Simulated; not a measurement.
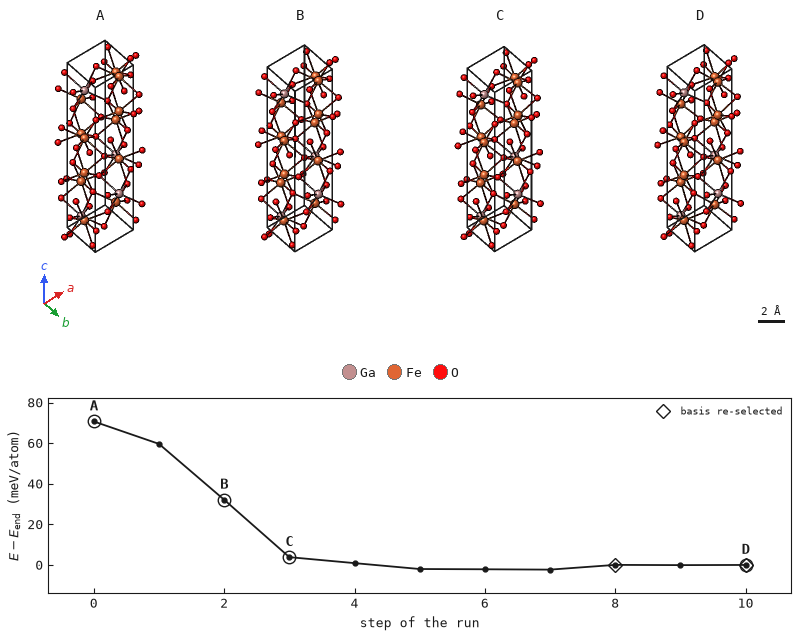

Frames of a relaxation of crystalline GaFe$_{3}$O$_{6}$ (a generated structure, set up in P1) (coarse preliminary run), marked on the history of the run. The picture is a ball-and-stick view of the conventional cell (3 times the calculation's cell), seen from a free direction. Lengths and directions refer to the drawn axes.

Computed with DFT PBE, scalar-relativistic, plane waves, PAW.

Input
```yaml
crystal:
  lattice:
    - [5.13756005, 0.0, 0.0]
    - [-2.56878002, 4.44992304, 0.0]
    - [0.0, -2.96514346, 4.67672883]
  atoms:
    - { symbol: Ga, position: [0.14472997, 0.78946, 0.43418998] }
    - { symbol: Fe, position: [0.35526997, 0.21054, 0.06581002], spin: 4.0 }
    - { symbol: Fe, position: [0.85527003, 0.21054, 0.56581002], spin: 4.0 }
    - { symbol: Fe, position: [0.64473003, 0.78946, 0.93418998], spin: 4.0 }
    - { symbol: O, position: [0.55899999, 0.0, 0.75] }
    - { symbol: O, position: [0.44100001, 0.0, 0.25] }
    - { symbol: O, position: [0.24299997, 0.29800001, 0.748] }
    - { symbol: O, position: [0.94499996, 0.70199999, 0.752] }
    - { symbol: O, position: [0.75700003, 0.70199999, 0.252] }
    - { symbol: O, position: [0.05500004, 0.29800001, 0.248] }
basis:
  ecutwfc: 420
kpoints:
  mp_grid: { grid: [4, 4, 4] }
hamiltonian:
  xc: pbe
scf:
  occupations: { method: gaussian, width: 0.1 }
  lower_state_search: "off"
output:
  forces: true
  stress: true
  eigenvalues: true
  populations: true
magnetization:
  spin_polarized: true
relax:
  adjacent_minimum: "off"
  f_tol: 0.04
  max_steps: 70
  cell: { stress_tol: 0.4 }
```

Launched with:
```bash
dft run input.yaml --threads 4 --pin off --max-ram 8192MiB --backend cpu --events-out ev --progress --plain --runs-dir out
```

Question: Describe the path.

Answer: After 8 accepted moves (10 points after the start) the energy has fallen by 70.7 meV per atom. Largest force component: 0.69 eV/Å at the start, 0.011 eV/Å at the end. The pressure goes from −5.03 to −0.01 GPa. At 2 points the geometry stayed and the basis and grid were re-selected for the new cell (energy shift of 2.3 meV per atom at most each time). The largest move relative to the cell is that of Fe3, 0.16 Å along −c. Largest moves by element: Fe 0.16 Å, O 0.15 Å, Ga 0.07 Å. The drawn cell changes as follows: a 5.138 → 5.026 Å (−2.2 %), b 5.138 → 5.025 Å (−2.2 %), c 14.030 → 13.703 Å (−2.3 %); the volume changes by −6.6 %. Some distances before and after: Fe3–O6 2.168 → 1.937 Å, Fe3–O10 2.150 → 1.937 Å, Fe3–O9 2.138 → 1.937 Å, Fe3–O8 2.018 → 1.911 Å. Bond angles that change, for instance: O5–Fe3–O10 162.0° → 171.6°, O9–Fe3–O10 76.8° → 85.6°, Ga1–O8–Fe4 133.0° → 125.2°. The space group (tolerance 0.01 Å) goes from P1 (No. 1) to R3 (No. 146). The run may lie on a higher electronic state than the lowest, so the end point isn't shown to be the ground-state structure. Energy changes below include the shifts from bases selected anew. From step 0 to 2: O8 moves most (0.08 Å), volume −5.6 %, energy −38.6 meV per atom. From step 2 to 3: O8 moves most (0.08 Å), volume −2.7 %, energy −28.3 meV per atom. From step 3 to 10: Fe4 moves most (0.07 Å), volume +1.7 %, energy −3.8 meV per atom.

Run time: the PBE cell relaxation behind this (10 atoms in its input) took 2.3 min (wall time) on 4 threads of Intel Xeon 6975P-C (Granite Rapids), with a peak memory of 1.7 GiB. The host was shared with other jobs. The program was a development build.
